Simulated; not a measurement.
# H4O2Se2Ti: what the fields show

```yaml
atoms:
  - { symbol: O, position_ang: [0.1859, 0.9193, -1.2964] }
  - { symbol: Ti, position_ang: [0.3009, -0.1376, 0.1176] }
  - { symbol: O, position_ang: [1.9390, -0.5110, 0.6607] }
  - { symbol: Se, position_ang: [-0.8881, -2.2073, -0.3785] }
  - { symbol: Se, position_ang: [-0.6882, 0.9657, 2.0470] }
  - { symbol: H, position_ang: [-0.0253, 1.8202, -1.5403] }
  - { symbol: H, position_ang: [2.8578, -0.3369, 0.4547] }
  - { symbol: H, position_ang: [-1.5828, -1.5297, -1.4835] }
  - { symbol: H, position_ang: [-2.0108, 0.9710, 1.4016] }
```

Geometry: PBE0-D4/def2-TZVP.

These are results of RKS PBE0-D4/def2-TZVPP, not measurements.

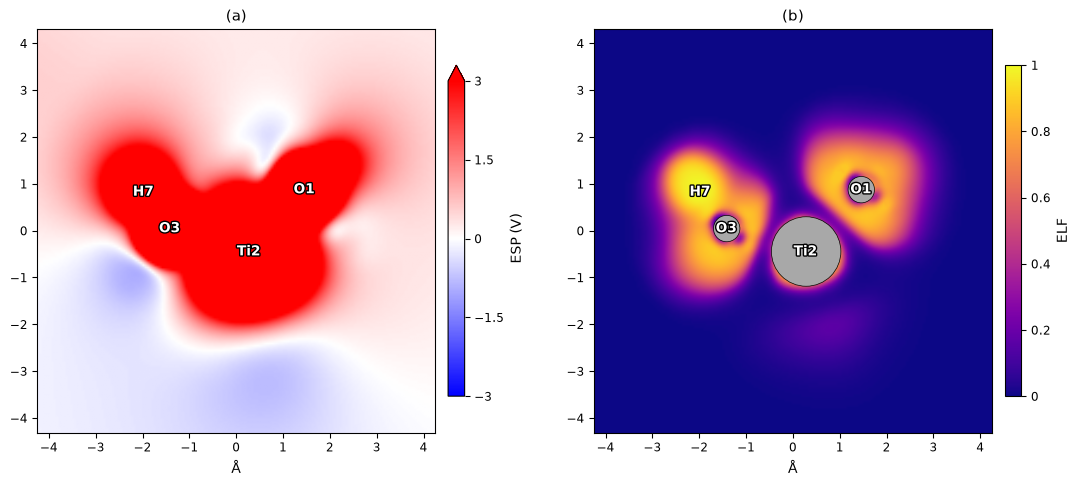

Figure 1. (a) molecular electrostatic potential; (b) ELF on the plane of atoms Ti2, O3 and H7. Grey discs cover the atomic cores in the ELF map.

What do the fields say about this system?

- The section cuts through O, Ti and H sites.
- Ti–O (1.77 Å): the ELF peaks at about 0.80 in the valence shell of O, 0.6 Å from its nucleus, and drops to about 0.25 between the two atoms.
- O–H (0.96 Å): the ELF climbs to about 1 towards the hydrogen, as it does in any bond to H: an ordinary covalent bond to hydrogen.
- In this plane, outside the dense part of the molecule, the potential is most negative (−1.0 V) near O3.

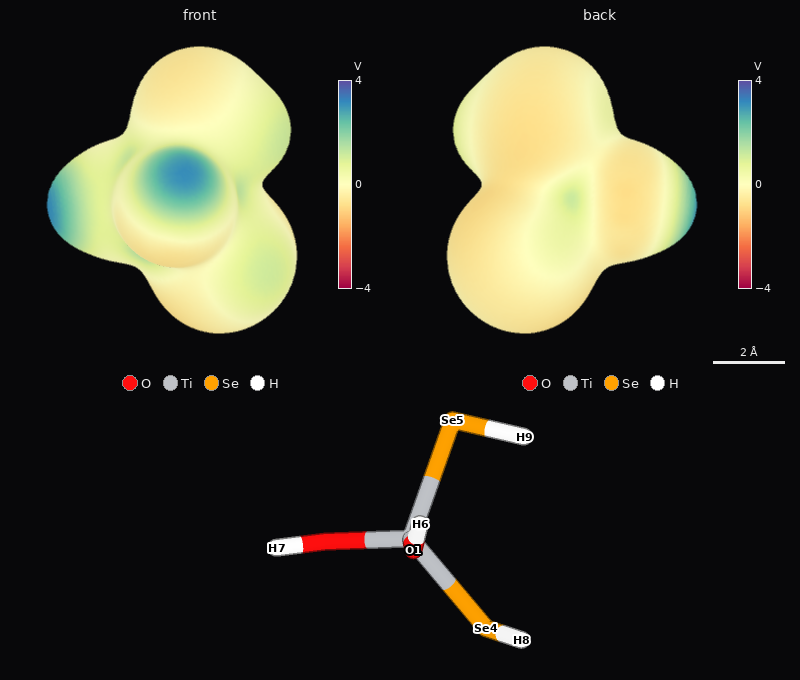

Figure 2. The molecular electrostatic potential painted on the density surface at 0.002 e/bohr³, seen from the front and from behind; the colour scale runs from red (negative) to blue (positive). The bare structure is drawn below in the same view.

Which sites attract a positive test charge, and which a negative one?

A positive charge is drawn to the negative regions and a negative charge to the positive ones. The most negative region (about −0.8 V) lies over O3, Se4 and Se5, the most positive (about +3.1 V) over H6 and H7.

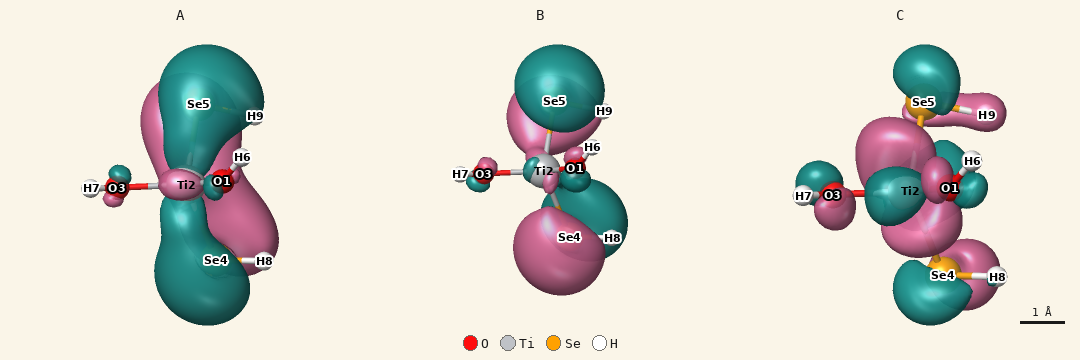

Figure 3. Three frontier orbitals at ±0.08 Å⁻³ᐟ² (teal and pink are the two phases), in no order.

Which picture is the HOMO−1, the HOMO and the LUMO?

A is the HOMO−1 (−7.50 eV). By Hirshfeld shares it lies mainly on Se5 (about 40 %), Se4 (about 35 %) and Ti2 (about 15 %). B is the HOMO (−6.73 eV). Its weight (Hirshfeld) is mainly on Se4 (about 45 %), Se5 (about 40 %) and Ti2 (about 10 %). C is the LUMO (−2.25 eV). By Hirshfeld shares it lies mainly on Ti2 (about 70 %), Se4 (about 10 %) and Se5 (about 10 %).

What is the HOMO–LUMO gap?

4.48 eV between the orbital energies.

A run of the PBE0-D4/def2-TZVPP single point behind this (9 atoms in its input) needed 9.5 s on 4 threads of Arm Neoverse V2. The command was `dft run in.yaml --threads 4 --pin off --events-out ev --progress --plain --max-ram 11315MiB`. The host was shared, and the program was a development build.
